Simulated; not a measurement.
# Cr2SiC: from a guess to a relaxed structure

Aim: relax a trial structure of Cr2SiC and see where it ends.

Method: DFT PBE, scalar-relativistic, plane waves, PAW.

### Step 1. The starting structure

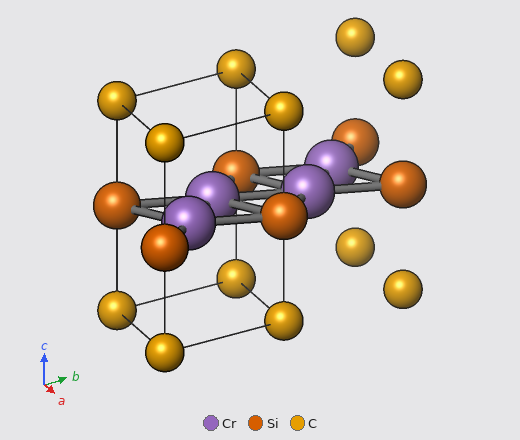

Start, viewed slightly off an axis; chromium purple, silicon orange, carbon amber. 1×2×1 cells are drawn. Atoms on the faces are drawn again on the opposite ones.

Coordinates:

```
CELL_PARAMETERS angstrom
3.62054 0.00000 0.00000
-1.81027 3.13548 0.00000
0.00000 0.00000 4.57029
ATOMIC_POSITIONS crystal
Cr 0.33333 0.66667 0.50000
Cr 0.66667 0.33333 0.50000
Si 0.00000 0.00000 0.50000
C 0.00000 0.00000 0.00000
```

The cell is invented: random cell by space group and Wyckoff sites (P6/mmm, No. 191). Lengths come from tabulated atomic sizes and are only a guess.

### Step 2. The guess as it stands, on a coarse mesh

Contents of input.yaml:

```yaml
crystal:
  lattice:
    - [3.62054014, 0.0, 0.0]
    - [-1.81027007, 3.13547974, 0.0]
    - [0.0, 0.0, 4.57029368]
  atoms:
    - { symbol: Cr, position: [0.33333333, 0.66666667, 0.5], spin: 3.0 }
    - { symbol: Cr, position: [0.66666667, 0.33333333, 0.5], spin: 3.0 }
    - { symbol: Si, position: [0.0, 0.0, 0.5] }
    - { symbol: C, position: [0.0, 0.0, 0.0] }
basis:
  ecutwfc: 420
kpoints:
  mp_grid: { grid: [6, 6, 4] }
hamiltonian:
  xc: pbe
scf:
  occupations: { method: gaussian, width: 0.1 }
  lower_state_search: "off"
output:
  forces: true
  stress: true
  eigenvalues: true
  populations: true
magnetization:
  spin_polarized: true
```

Started as:

```console
$ dft run input.yaml --threads 1 --pin off --max-ram 2560MiB --backend cpu --events-out ev --progress --plain --runs-dir out
```

The program printed (excerpt; [...] marks lines left out):

```text
[...]
SCF converged after 17 iterations
Magnetization: 0.0000 μB (18.0000 up, 18.0000 down)
Absolute magnetization: 0.0000 μB (∫|ρ↑−ρ↓|, with the PAW one-centre terms)
Spin contamination: 0.0000 ħ² per cell (⟨S²⟩ above its minimum at these occupations)
Per-site moments (μB) at R_I (Å): [(3.5776913347941067e-6, 0.8622569280409242), (3.5776913348026092e-6, 0.8622569280409242), (-9.882131418339377e-8, 0.8622569280409242), (6.5802164406125755e-6, 0.9426230715)]
Free energy (F): -7630.516852 eV
[...]
E sigma→0 (E₀):  -7630.509818 eV
Entropy (-TS):   -0.014067 eV (-3.517 meV/atom)
Fermi energy:    11.728091 eV
[...]
--- Forces (eV/Å), atoms counted from 1 ---
  atom   1  Cr     0.00000000     0.00000000     0.00000000
  atom   2  Cr    -0.00000000    -0.00000000     0.00000000
  atom   3  Si    -0.00000000     0.00000000     0.00000000
  atom   4  C      0.00000000     0.00000000     0.00000000
[...]
--- Stress (GPa, compression-positive) ---
      103.040440       0.000000       0.000000
        0.000000     103.040440       0.000000
        0.000000       0.000000     -29.142675
  P = ⅓ Tr σ = 58.9794 GPa (589.794 kbar)
--- Band table (eV; the first three rows and the last of 42) ---
  k-point 0 ↑: bands = ["-59.8948", "-59.1540", "-31.8883", "-31.8883", "-31.2156", "-30.7149", "-30.2963", "-30.2963", "-0.2482", "4.3703", "6.7844", "7.2264", "7.2264", "10.0974", "10.0974", "11.1651", "11.1651", "11.2155", "12.5556", "12.5556", "12.6217", "12.6217", "13.4389", [...]
--- Löwdin populations: 4 sites ---
  site symbol       q [e]    m [muB]
     0     Cr     13.7798     0.0000
     1     Cr     13.7798     0.0000
     2     Si      3.7848     0.0000
     3      C      4.4038     0.0000
  spilling = 0.006993 (of n_electrons = 36.000000)
```

Run time: 6.9 s. Hardware: 1 thread of Arm Neoverse V1, shared host; peak memory 0.34 GiB.

Site by site:

```csv
atom,Löwdin electrons
Cr1,13.78
Cr2,13.78
Si3,3.78
C4,4.40
```

The Löwdin counts miss 0.25 of the 36 electrons, which the atomic orbitals do not span, so they are no charges.

The probe gives pressure 59.0 GPa, largest force 0.00 eV/Å, gap on this mesh none (metal). A guess like this is first relaxed loosely on the coarse mesh.

### Step 3. Rough relaxation on the coarse mesh

input.yaml, as its differences from that of step 2:

```diff
@@ -26 +26,6 @@
   spin_polarized: true
+relax:
+  adjacent_minimum: "off"
+  f_tol: 0.04
+  max_steps: 70
+  cell: { stress_tol: 0.4 }
```

Started as:

```console
$ dft run input.yaml --threads 1 --pin off --max-ram 2560MiB --backend cpu --events-out ev --progress --plain --runs-dir out
```

The program printed:

```text
Warning: RAYON_NUM_THREADS=1 ignored (pool sized by the plan → 1); use --threads N
Engine: dft, aarch64-unknown-linux-gnu
Pseudopotentials: kind: paw
Pseudopotential: Cr, paw, valence charge 14, recommended cutoff 420 eV (normal), Cr.paw
Pseudopotential: Si, paw, valence charge 4, recommended cutoff 420 eV (normal), Si.paw
Pseudopotential: C, paw, valence charge 4, recommended cutoff 420 eV (normal), C.paw
Functional definition: PBE
  parameter kappa = 0.804
  parameter beta = 0.06672455060314922
  exchange = pbe_x(kappa = kappa, mu = beta*pi^2/3)
  correlation = pbe_c(beta = beta)
Crystal: 4 atoms, lattice volume = 51.883 Å³
Basis set: ecut = 420 eV, 999 PW (Γ), exchange–correlation on 50×50×64 points (8 copies of the dense FFT grid, shifted against one another)
Bands: 26, of which v1, the nominal top of the filled ones, is band 18 counted from 1 (17 counted from 0)
Symmetry: 24 space group operations
Space group: P6/mmm (ITA 191), of the structure as read, at distance tolerance 3.7e-5 Å
Magnetic group: BNS 191.233 (UNI 1463), of the structure as read, at distance tolerance 3.7e-5 Å
k-points: 21 of 144
Non-local potential: Cr, projectors of the file, l = 0: 3, l = 1: 2, l = 2: 3, l = 3: 1
Non-local potential: Si, projectors of the file, l = 0: 2, l = 1: 2, l = 2: 2
Non-local potential: C, projectors of the file, l = 0: 2, l = 1: 2, l = 2: 1
PAW form: soft (Blöchl's): semilocal exchange-correlation on the pseudo side does not see the compensation charge
PAW one-centre angular grid: Cr, 590 points (default); XC on 64 Gauss nodes
PAW one-centre angular grid: Si, 110 points (default); XC on 64 Gauss nodes
PAW one-centre angular grid: C, 110 points (default); XC on 64 Gauss nodes
Initial density: superposition of atomic densities (chi_scale 0.1, normalization cell, long waves kept (reshape's long-wave potential 0.04 eV rms))
Starting moments: Σ|m| = 6 μB on 2 of 4 sites
Initial wavefunctions: pseudopotential atomic-orbital guess
Functional: x = pbe(κ = 0.804, μ = 0.2195149727645171), c = pbe(β = 0.06672455060314922)
SCF iter   1: F=—  HF=-7632.649072 eV  |F-HF|=—  |Δ(HF+E_count)|=         —  Δρ=1.24e-1 (↑1.16e-1 ↓1.24e-1)  dr2=1.91e1  dr2_m=5.03e0  M=1.959 μB ∫|m|=2.194 μB  β_m=0.30  ethr=3.10e-3  ⟨swp⟩=6.1  Hψ=5217  notcnv=0
preconditioner: auto → Kerker (q_TF=auto, 2.567 Å⁻¹)  [metal: Δε(μ)=0.048 eV  Ē_g=7.117 eV  σ=0.100 eV  W_gap=0.26  n_scr=20 (ndim 8)  ℏωp=23.1 eV  f_vac=0.000  D(μ)=2.93/eV (n_scr^D=22)]
spin=Collinear: Kerker preconditioning applied to the charge; magnetization (m = ρ↑ − ρ↓) channel mixes plain (no charge-response kernel on spin).
SCF iter   2: F=—  HF=-7630.465107 eV  |F-HF|=—  |Δ(HF+E_count)|=    2.18e0  Δρ=1.10e-1 (↑1.10e-1 ↓9.43e-2)  dr2=6.67e0  dr2_m=4.26e0  M=2.124 μB ∫|m|=2.502 μB  β_m=0.30  ethr=3.10e-3  ⟨swp⟩=2.5  Hψ=1999  notcnv=0  defer=65
Mixer restart at iter 2: flushing history
spin-set hold released at iteration 2 (the charge has settled, or the pull on large starting moments outlasts its swing): the magnetisation degrees of freedom join the quasi-Newton model from the next iteration; the mixer history was flushed
SCF iter   3: F=—  HF=-7630.230256 eV  |F-HF|=—  |Δ(HF+E_count)|=   2.35e-1  Δρ=8.54e-2 (↑8.54e-2 ↓7.66e-2)  dr2=3.29e0  dr2_m=2.77e0  M=1.782 μB ∫|m|=2.161 μB  β_m=0.64  ethr=3.10e-3  ⟨swp⟩=2.1  Hψ=1704  notcnv=0  defer=66
SCF iter   4: F=—  HF=-7630.440340 eV  |F-HF|=—  |Δ(HF+E_count)|=   2.10e-1  Δρ=2.23e-2 (↑1.95e-2 ↓2.23e-2)  dr2=1.06e-1  dr2_m=1.92e-1  M=0.414 μB ∫|m|=0.814 μB  β_m=0.82  ethr=3.10e-3  ⟨swp⟩=3.0  Hψ=2094  notcnv=0  defer=69
SCF iter   5: F=—  HF=-7630.508230 eV  |F-HF|=—  |Δ(HF+E_count)|=   6.79e-2  Δρ=6.57e-3 (↑6.57e-3 ↓4.33e-3)  dr2=5.96e-2  dr2_m=3.04e-3  M=0.032 μB ∫|m|=0.324 μB  β_m=0.85  ethr=2.93e-4  ⟨swp⟩=2.2  Hψ=1925  notcnv=0  defer=73
SCF iter   6: F=—  HF=-7630.525894 eV  |F-HF|=—  |Δ(HF+E_count)|=   1.77e-2  Δρ=8.38e-3 (↑6.28e-3 ↓8.38e-3)  dr2=1.70e-1  dr2_m=1.74e-3  M=0.064 μB ∫|m|=0.279 μB  β_m=0.66  ethr=1.66e-4  ⟨swp⟩=2.8  Hψ=1973  notcnv=0  defer=74  recentre
SCF iter   7: F=—  HF=-7630.511878 eV  |F-HF|=—  |Δ(HF+E_count)|=   1.40e-2  Δρ=2.62e-3 (↑2.62e-3 ↓1.36e-3)  dr2=4.30e-3  dr2_m=1.27e-3  M=0.036 μB ∫|m|=0.252 μB  β_m=0.83  ethr=1.66e-4  ⟨swp⟩=2.2  Hψ=1672  notcnv=0  defer=74
SCF iter   8: F=—  HF=-7630.515792 eV  |F-HF|=—  |Δ(HF+E_count)|=   3.91e-3  Δρ=1.01e-3 (↑6.49e-4 ↓1.01e-3)  dr2=2.95e-4  dr2_m=2.87e-4  M=0.010 μB ∫|m|=0.139 μB  β_m=0.91  ethr=1.19e-5  ⟨swp⟩=2.0  Hψ=1603  notcnv=0  defer=74
SCF iter   9: F=—  HF=-7630.516650 eV  |F-HF|=—  |Δ(HF+E_count)|=   8.57e-4  Δρ=6.52e-4 (↑4.18e-4 ↓6.52e-4)  dr2=1.72e-4  dr2_m=1.00e-4  M=0.005 μB ∫|m|=0.084 μB  β_m=0.96  ethr=8.20e-7  ⟨swp⟩=2.2  Hψ=1722  notcnv=0  defer=74
SCF iter  10: F=—  HF=-7630.516950 eV  |F-HF|=—  |Δ(HF+E_count)|=   3.00e-4  Δρ=3.40e-4 (↑3.40e-4 ↓1.66e-4)  dr2=1.17e-4  dr2_m=1.87e-5  M=-0.001 μB ∫|m|=0.031 μB  β_m=0.98  ethr=4.78e-7  ⟨swp⟩=2.2  Hψ=1685  notcnv=0  defer=74
SCF iter  11: F=—  HF=-7630.517013 eV  |F-HF|=—  |Δ(HF+E_count)|=   6.35e-5  Δρ=1.79e-4 (↑1.79e-4 ↓8.13e-5)  dr2=6.43e-5  dr2_m=2.60e-6  M=0.000 μB ∫|m|=0.013 μB  β_m=0.92  ethr=3.25e-7  ⟨swp⟩=2.0  Hψ=1438  notcnv=0  defer=74
SCF iter  12: F=—  HF=-7630.516851 eV  |F-HF|=—  |Δ(HF+E_count)|=   1.62e-4  Δρ=2.88e-5 (↑1.95e-5 ↓2.88e-5)  dr2=9.78e-7  dr2_m=1.64e-7  M=0.001 μB ∫|m|=0.001 μB  β_m=0.96  ethr=1.79e-7  ⟨swp⟩=2.0  Hψ=1437  notcnv=0  defer=74
iter 13 did not close the SCF: its close was put off for a magnetic moment that had not settled (scf_convergence_deferred on its scf_iter line)
SCF iter  13: F=-7630.516852 eV  HF=-7630.516852 eV  |F-HF|=4.62e-9  |Δ(HF+E_count)|=   3.02e-7  Δρ=1.14e-5 (↑8.26e-6 ↓1.14e-5)  dr2=6.57e-8  dr2_m=3.01e-8  M=0.001 μB ∫|m|=0.001 μB  β_m=0.98  ethr=2.78e-10  ⟨swp⟩=9.3  Hψ=5124  notcnv=0
SCF iter  14: F=—  HF=-7630.516852 eV  |F-HF|=—  |Δ(HF+E_count)|=   5.73e-8  Δρ=6.63e-6 (↑6.63e-6 ↓6.00e-6)  dr2=1.10e-7  dr2_m=7.65e-9  M=0.000 μB ∫|m|=0.000 μB  β_m=0.99  ethr=1.82e-10  ⟨swp⟩=2.0  Hψ=1608  notcnv=0
iter 15 did not close the SCF: its close was put off for a magnetic moment that had not settled (scf_convergence_deferred on its scf_iter line)
SCF iter  15: F=-7630.516852 eV  HF=-7630.516852 eV  |F-HF|=5.94e-9  |Δ(HF+E_count)|=   5.37e-9  Δρ=3.23e-6 (↑3.23e-6 ↓1.85e-6)  dr2=6.99e-9  dr2_m=1.73e-9  M=0.000 μB ∫|m|=0.000 μB  β_m=1.00  ethr=1.82e-10  ⟨swp⟩=2.0  Hψ=3010  notcnv=0
iter 16 did not close the SCF: its close was put off for a magnetic moment that had not settled (scf_convergence_deferred on its scf_iter line)
SCF iter  16: F=-7630.516852 eV  HF=-7630.516852 eV  |F-HF|=8.32e-9  |Δ(HF+E_count)|=   4.14e-9  Δρ=2.00e-6 (↑1.50e-6 ↓2.00e-6)  dr2=8.59e-9  dr2_m=2.10e-10  M=0.000 μB ∫|m|=0.000 μB  β_m=0.93  ethr=1.94e-11  ⟨swp⟩=2.0  Hψ=3194  notcnv=0
SCF iter  17: F=-7630.516852 eV  HF=-7630.516852 eV  |F-HF|=2.25e-9  |Δ(HF+E_count)|=  3.38e-10  Δρ=9.65e-7 (↑8.06e-7 ↓9.65e-7)  dr2=2.33e-9  dr2_m=3.56e-11  M=0.000 μB ∫|m|=0.000 μB  ethr=1.94e-11  ⟨swp⟩=1.3  Hψ=2311  notcnv=0
WARN: the starting moments were not kept: the SCF closed with an absolute magnetisation of 1.9e-5 μB, where they sum to 6 μB in size (2 sites). That is at most 0.1 of that sum. Measured as dr2_m measures the in/out step, that magnetisation stands 8.4e-11 eV from none, at or under the dr2_threshold of 1.0e-7 eV: it is no larger than a step whose dr2_m would equal this threshold. The system may hold no moment; this SCF shows only that its start led to no more than that. To try another start: raise the starting moments (crystal.atoms[].spin, magnetization.per_species, magnetization.initial_magnetization, or on a non-collinear deck that types none of these the spinor_matrix: blocks that start its atoms; where the total moment is fixed, keep their sum and leave initial_magnetization as it is; typed ones take the place of any that the run laid by itself, positive ones on a crystal's lanthanoids without a Hubbard term where scf.initial_density.shell_occupations: [] is typed) or, if the notice of its spin-set hold's release reads "site moments contracting" or "site moments show no strong build", lengthen the hold (scf.mixing.spin_hold: { on: { confirm: 4 } }). Each may lead to a state that holds a moment. A second SCF, from the converged charge density, with the starting moments and any scf.initial_density.shell_occupations laid on it anew, would have followed, and was not run: the deck does not ask for one (magnetization.retry_lost_moments is false, the default). To let it run, set magnetization.retry_lost_moments: true and run the deck again, where that key's refused combinations let it; where memory then withholds it, that run's warning says so.
SCF 1 converged in 17 iterations: F = -7630.516852 eV  dr2 = 2.33e-9
relax step   1: F+E_penalty+E_count = -7630.51685163 eV  Δ(F+E_penalty+E_count) = +0.000e0 eV  max|allowed force component| = 1.550e-16 eV/Å  Δτ_max = 0.0000 Å  P = +58.979 GPa  Ω = 51.883 Å³  (17 SCF iters, dr2 threshold 1.00e-7 eV, accepted)
[... from here on, the SCF cycles and remarks between the steps are left out ...]
relax step   2: F+E_penalty+E_count = -7633.23173412 eV  Δ(F+E_penalty+E_count) = -2.715e0 eV  max|allowed force component| = 1.110e-16 eV/Å  Δτ_max = 0.0000 Å  P = +27.543 GPa  Ω = 55.574 Å³  energy of the carried Pulay correction = -3.928e-3 eV  (14 SCF iters, dr2 threshold 4.00e-7 eV, accepted)
relax step   3: F+E_penalty+E_count = -7634.71502301 eV  Δ(F+E_penalty+E_count) = -1.483e0 eV  max|allowed force component| = 1.573e-16 eV/Å  Δτ_max = 0.0000 Å  P = +11.251 GPa  Ω = 56.767 Å³  energy of the carried Pulay correction = -5.382e-3 eV  (12 SCF iters, dr2 threshold 4.00e-7 eV, accepted)
relax step   4: F+E_penalty+E_count = -7635.40539400 eV  Δ(F+E_penalty+E_count) = -6.904e-1 eV  max|allowed force component| = 1.249e-16 eV/Å  Δτ_max = 0.0000 Å  P = +4.899 GPa  Ω = 56.254 Å³  energy of the carried Pulay correction = -5.165e-3 eV  (12 SCF iters, dr2 threshold 4.00e-7 eV, accepted)
relax step   5: F+E_penalty+E_count = -7635.75516687 eV  Δ(F+E_penalty+E_count) = -3.498e-1 eV  max|allowed force component| = 1.758e-16 eV/Å  Δτ_max = 0.0000 Å  P = +2.832 GPa  Ω = 54.982 Å³  energy of the carried Pulay correction = -4.190e-3 eV  (15 SCF iters, dr2 threshold 4.00e-7 eV, accepted)
relax step   6: F+E_penalty+E_count = -7635.82107962 eV  Δ(F+E_penalty+E_count) = -6.591e-2 eV  max|allowed force component| = 1.827e-16 eV/Å  Δτ_max = 0.0000 Å  P = +2.079 GPa  Ω = 54.134 Å³  energy of the carried Pulay correction = -3.547e-3 eV  (14 SCF iters, dr2 threshold 4.00e-7 eV, accepted)
relax step   7: F+E_penalty+E_count = -7635.82852318 eV  Δ(F+E_penalty+E_count) = -7.444e-3 eV  max|allowed force component| = 9.252e-18 eV/Å  Δτ_max = 0.0000 Å  P = +0.071 GPa  Ω = 55.007 Å³  energy of the carried Pulay correction = -4.360e-3 eV  (12 SCF iters, dr2 threshold 4.00e-7 eV, accepted)
relax step   8: F+E_penalty+E_count = -7635.82899016 eV  Δ(F+E_penalty+E_count) = -4.670e-4 eV  max|allowed force component| = 1.365e-16 eV/Å  Δτ_max = 0.0000 Å  P = -0.021 GPa  Ω = 54.975 Å³  energy of the carried Pulay correction = -4.342e-3 eV  (10 SCF iters, dr2 threshold 4.00e-7 eV, accepted)
relax step   9: F+E_penalty+E_count = -7635.91603372 eV  Δ(F+E_penalty+E_count) = -8.704e-2 eV  max|allowed force component| = 1.388e-16 eV/Å  Δτ_max = 0.0000 Å  P = +2.082 GPa  Ω = 54.975 Å³  stress off target by 3.05e0 GPa  SCF on the basis re-selected at this cell (its energy is not comparable with the rows above)  (8 SCF iters)
relax step  10: F+E_penalty+E_count = -7635.92271936 eV  Δ(F+E_penalty+E_count) = -6.686e-3 eV  max|allowed force component| = 7.401e-17 eV/Å  Δτ_max = 0.0000 Å  P = +0.217 GPa  Ω = 55.614 Å³  energy of the carried Pulay correction = -4.726e-4 eV  (11 SCF iters, dr2 threshold 4.00e-7 eV, accepted)
relax step  11: F+E_penalty+E_count = -7635.92321338 eV  Δ(F+E_penalty+E_count) = -4.940e-4 eV  max|allowed force component| = 8.095e-17 eV/Å  Δτ_max = 0.0000 Å  P = +0.216 GPa  Ω = 55.614 Å³  stress off target by 2.78e-1 GPa  SCF on the basis re-selected at this cell (its energy is not comparable with the rows above)  (5 SCF iters)
basis re-selected at this cell: Δ(F+E_penalty+E_count) = -4.940e-4 eV, ΔP = -0.001 GPa vs the last step (what re-selecting the basis moved, of the pressure what is left beyond the Pulay correction that the steps carried, after the strain that the cell walked since its last selection, with what the two solves' SCF thresholds leave and, on support functions, any second-order correction that the steps lacked; it is no measure of the basis error at this ecutwfc). This SCF's stress stands 2.78e-1 GPa from its target on what of the cell is left free (relax.cell.stress_tol is 4.00e-1 GPa) and its largest allowed force component is 8.10e-17 eV/Å (relax.f_tol is 4.00e-2 eV/Å): within both
SCF converged after 5 iterations
Magnetization: 0.0000 μB (18.0000 up, 18.0000 down)
Absolute magnetization: 0.0000 μB (∫|ρ↑−ρ↓|, with the PAW one-centre terms)
Spin contamination: 0.0000 ħ² per cell (⟨S²⟩ above its minimum at these occupations)
Per-site moments (μB) at R_I (Å): [(1.9761478603894996e-5, 0.9976354357173411), (1.9761478603894993e-5, 0.9976354357173411), (-1.3930726848846303e-7, 0.7547936880156086), (-7.565737085437748e-7, 0.7547936880156086)]
Free energy (F): -7635.923213 eV
Harris-Foulkes:  -7635.923213 eV  (|F-HF|=2.26e-10)
Internal energy: -7635.902414 eV  (E = F + TS)
E sigma→0 (E₀):  -7635.912814 eV
Entropy (-TS):   -0.020800 eV (-5.200 meV/atom)
Fermi energy:    11.207004 eV
--- Per-component energies (eV) ---
  E_band       = -470.383208
  E_kinetic    = 813.896343
  E_local      = -3811.598238  (includes V_loc(G=0)·N_el)
  E_nonlocal   = 217.025078
  E_hartree    = 1631.304565
  E_xc         = -380.428190
  E_vxc        = -459.626451  (∫ρ·V_xc dr)
  E_paw        = -3004.592846  (= ΣΔE_a)
  E_vpaw       = -492.688532  (= ΣTr[D̂ρ^β])
  E_aug_tail   = 0.000770  (compensation charges beyond the density's cutoff)
  E_ewald      = -3101.509895
  E_smearing   = -0.020800  (= −TS)
  E_closure    = 0.000000  (closes the sum)
  Σ components = -7635.923213   (vs F -7635.923213, Δ=0.00e0)
--- Forces (eV/Å), atoms counted from 1 ---
  atom   1  Cr     0.00000000     0.00000000     0.00000000
  atom   2  Cr    -0.00000000    -0.00000000     0.00000000
  atom   3  Si     0.00000000     0.00000000     0.00000000
  atom   4  C      0.00000000     0.00000000     0.00000000
  max |Σ_I F_I| component: 4.63e-17 eV/Å
--- Stress (GPa, compression-positive) ---
        0.277673      -0.000000       0.000000
       -0.000000       0.277673       0.000000
        0.000000       0.000000       0.091674
  P = ⅓ Tr σ = 0.2157 GPa (2.157 kbar)
--- Band table (eV; the first three rows and the last of 42) ---
  k-point 0 ↑: bands = ["-60.3089", "-60.1416", "-31.8228", "-31.7910", "-31.7910", "-31.6975", "-31.2978", "-31.2978", "-2.0175", "5.8102", "6.6588", "6.6588", "6.7529", "9.9113", "10.4948", "10.4948", "10.5884", "10.5884", "11.6092", "11.8868", "11.8868", "12.1864", "12.1864", "15.2517", "15.7773", "15.7773"]
[... 3 lines left out ...]
--- Relaxed structure (9 steps of the walk, 9 accepted, 2 SCFs on fresh bases) ---
  F+E_penalty+E_count = -7635.92321338 eV   max|allowed force component| = 8.095e-17 eV/Å   (the final SCF, on the basis selected at the relaxed cell)
  cell:  # Å, volume = 55.6137 Å³
    - [4.18898245356012, 1.606822029774293e-33, 0.0]
    - [-2.09449122678006, 3.627765220790332, 0.0]
    - [0.0, 0.0, 3.6596057600756784]
  atoms:
    - { symbol: Cr, position: [0.33333333333333337, 0.6666666666666667, 0.5] }
    - { symbol: Cr, position: [0.6666666666666666, 0.33333333333333337, 0.5] }
    - { symbol: Si, position: [1.559789732305422e-35, -2.3886189564492448e-35, 0.5] }
    - { symbol: C, position: [1.7810547323922923e-35, 8.175340176358137e-36, 0.0] }
--- Löwdin populations: 4 sites ---
  site symbol       q [e]    m [muB]
     0     Cr     13.6658     0.0000
     1     Cr     13.6658     0.0000
     2     Si      3.7416    -0.0000
     3      C      4.6824    -0.0000
  spilling = 0.006788 (of n_electrons = 36.000000)
```

Run time: 60 s. Hardware: 1 thread of Arm Neoverse V1, shared host; peak memory 0.35 GiB.

Step by step:

| step | energy from step 1 (eV/cell) | largest force component (eV/Å) | pressure (GPa) | volume (Å³) |
| --- | --- | --- | --- | --- |
| 1 | 0.0000 | 0.0000 | 58.98 | 51.88 |
| 2 | -2.7149 | 0.0000 | 27.54 | 55.57 |
| 3 | -4.1982 | 0.0000 | 11.25 | 56.77 |
| 4 | -4.8885 | 0.0000 | 4.90 | 56.25 |
| 5 | -5.2383 | 0.0000 | 2.83 | 54.98 |
| 6 | -5.3042 | 0.0000 | 2.08 | 54.13 |
| 7 | -5.3117 | 0.0000 | 0.07 | 55.01 |
| 8 | -5.3121 | 0.0000 | -0.02 | 54.98 |
| 9 | -5.3992 | 0.0000 | 2.08 | 54.98 |
| 10 | -5.4059 | 0.0000 | 0.22 | 55.61 |
| 11 | -5.4064 | 0.0000 | 0.22 | 55.61 |

Step 1 is the start. Steps 9, 11 each repeat the geometry before them on a plane-wave basis chosen anew, so the energy can jump there without any move.

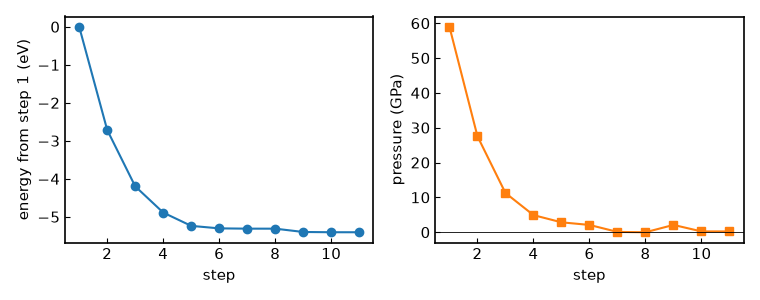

Energy and pressure along the relaxation.

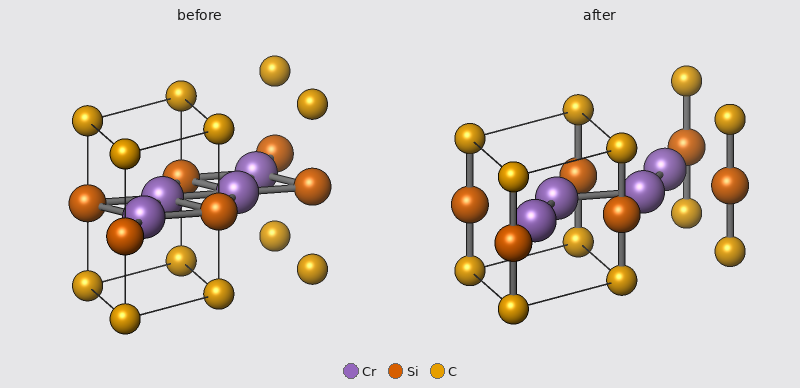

The structure before (left) and after (right) the relaxation, drawn at the same scale.

|  | before | after | change |
| --- | --- | --- | --- |
| a (Å) | 3.621 | 4.189 | +15.7 % |
| b (Å) | 3.621 | 4.189 | +15.7 % |
| c (Å) | 4.570 | 3.660 | -19.9 % |
| volume (Å³/atom) | 12.97 | 13.90 | +7.2 % |
| shortest distance (Å) | 2.090 | 1.830 | -12.5 % |
| space group (0.01 Å) | P6/mmm | P6/mmm | same |

The run keeps the 24 symmetry operations of the start, so it could not have lowered the symmetry.

By site:

```
atom  Löwdin electrons
 Cr1             13.67
 Cr2             13.67
 Si3              3.74
  C4              4.68
```

The Löwdin counts miss 0.24 of the 36 electrons, which the atomic orbitals do not span, so they are no charges.

(Part 1 of 2 ends here.)
